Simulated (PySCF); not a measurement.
# C2H8Cl2OSi2: what the fields show

Input file:

```
{"job": {"kind": "nmr", "xc": "PBE0", "basis": "pcSseg-1"}, "charge": 0, "multiplicity": 1}
C     -3.060783     0.099581     0.243522
O     -1.682006     0.071145     0.484069
Si    -0.466461    -0.372827    -0.492952
Cl    -0.649539     0.610655    -2.268378
Si     1.297716     0.329706     0.808495
C      2.905487     0.092239    -0.205394
Cl     3.001249    -1.628984    -0.669182
H     -3.455131    -0.914604     0.158189
H     -3.279294     0.642368    -0.678414
H     -3.537533     0.604304     1.083497
H     -0.598382    -1.779986    -0.886727
H      1.474725    -0.468924     2.027524
H      1.308376     1.746423     1.215714
H      3.806142     0.312727     0.360004
H      2.931020     0.664166    -1.130090
```

Launched as:

```sh
OMP_NUM_THREADS=1 python probes_run.py task.json out
```

Geometry: GFN2-xTB.

These are results of PySCF 2.14.0, PBE0/pcSseg-1, SCF density, gas phase, non-relativistic, not measurements.

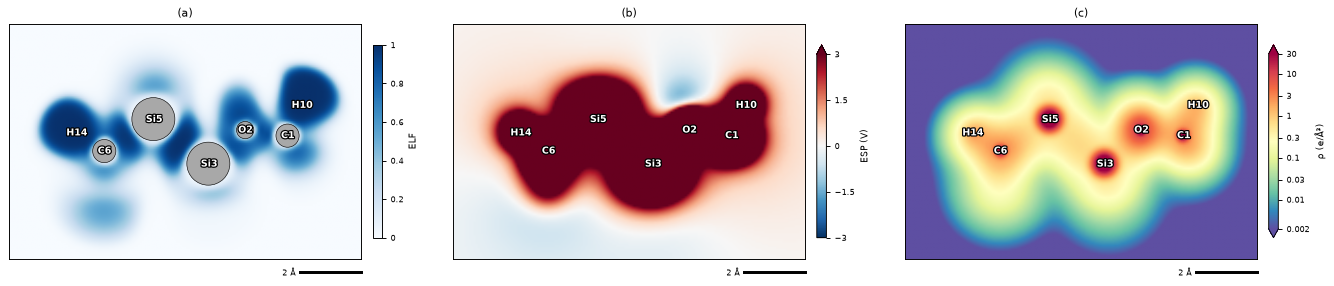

Figure 1. (a) ELF; (b) molecular electrostatic potential; (c) total electron density on the plane of atoms O2, Si3 and Si5. Grey discs cover the atomic cores in the ELF map.

Question: Read the bonding off the picture.

Answer:
- The section cuts through C, O, Si and H sites.
- C–O (1.40 Å): ρ is about 2 e/Å³ halfway, with its minimum of 1.7 e/Å³ about 0.5 Å from C; the ELF peaks at about 0.90 between the atoms: a polar covalent bond.
- Si–O (1.62 Å): the density is about 1.2 e/Å³ at the midpoint; the ELF peaks at about 0.85 between the atoms (a polar covalent bond).
- C–Si (1.92 Å): the density is about 0.9 e/Å³ at the midpoint; the ELF peaks at about 0.95 between the atoms, as expected for localised, covalent bonding.
- Si–Si (2.30 Å): ρ is about 0.71 e/Å³ halfway; the ELF peaks at about 1 between the atoms: localised, covalent bonding.
- C–H (1.09 Å): ρ at the midpoint is about 2 e/Å³; the ELF climbs to about 1 towards the hydrogen, as it does in any bond to H: a covalent bond by its length.
- The ELF also peaks beside O2, away from the bonds: lone-pair regions.
- In this plane, outside the dense part of the molecule, the potential is most negative (−1.3 V) near O2.

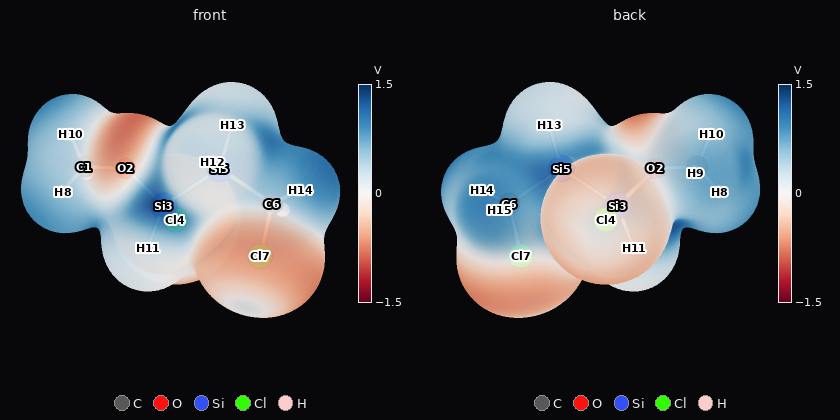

Figure 2. The molecular electrostatic potential painted on the density surface at 0.002 e/bohr³, seen from the front and from behind; the colour scale runs from red (negative) to blue (positive).

Question: Which sites attract a positive test charge, and which a negative one?

Answer: A positive charge is drawn to the negative regions and a negative charge to the positive ones. The most negative region (about −0.8 V) lies over O2, the most positive (about +1.2 V) over Si3 and Si5. Cl7 shows a σ-hole: about +0.1 V at the tip opposite its bond, against about −0.4 V on its flanks.

Question: How polar is the molecule by this calculation?

Answer: Its dipole moment is 1.90 D.

Timing: the PBE0/pcSseg-1 NMR shielding run behind this (15 atoms in its input) took 33 s of wall time on one thread of Arm Neoverse V2, with a peak memory of 0.83 GiB. The host was shared with other jobs, which can slow a run.
